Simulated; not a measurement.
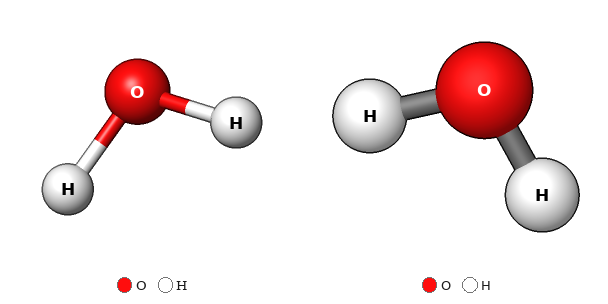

Both panels show the same species.

The geometry was computed by an optimisation with PBE0-D4/def2-TZVP.

What does the picture show?

The molecule is H2O. This geometry has C2v symmetry. Coordination: 1 O bent.

The parts below concern this one geometry. Atoms keep their numbers from picture to picture.

Shape

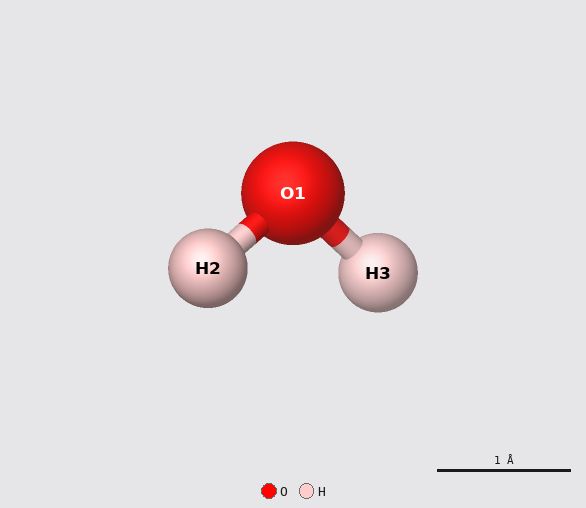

Give the bond lengths.

```csv
bond,length (Å)
O1–H2,0.960
O1–H3,0.960
```

Electronic properties

Properties computed with RKS PBE0-D4/def2-TZVPP.

Question: Estimate the HOMO–LUMO gap.

Answer: 9.75 eV.

Question: Estimate the HOMO energy (Kohn–Sham orbital).

Answer: −8.90 eV.

Vibrations

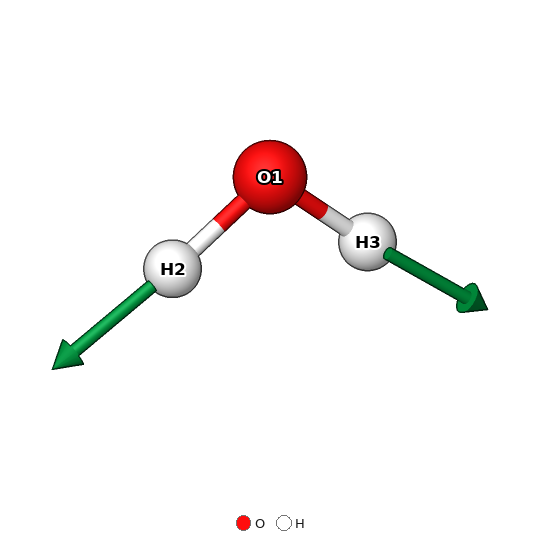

The arrows show one normal mode. Harmonic vibrations computed with RKS PBE0-D4/def2-TZVP at a stationary point of the same level.

Question: Describe the motion.

Answer: Mostly in-phase stretching of 2 O–H bonds.

Question: Estimate its harmonic wavenumber.

Answer: 3852 cm⁻¹; it is mode 2 of 3 counted from the lowest.

Charges

The questions are on Mulliken charges. Properties computed with RKS PBE0-D4/def2-TZVP.

Give the Mulliken charges atom by atom.

| atom | value (e) |
| --- | --- |
| O1 | −0.65 |
| H2 | 0.32 |
| H3 | 0.32 |

Mulliken values depend strongly on the basis set and can even reverse the polarity of a bond.

Wall times with 3 atoms in the input: PBE0-D4/def2-TZVPP, 0.4 s; PBE0-D4/def2-TZVP relaxation, 1.9 s; PBE0-D4/def2-TZVP vibrational analysis, 3.4 s. They ran on 8 threads of Intel Xeon at 2.7 GHz. Launch command: `dft run in.yaml --threads 8 --pin off --events-out ev --progress --plain --max-ram 19148MiB`. Each time covers all that its run computed. The hosts were shared with other jobs. The program was a development build.
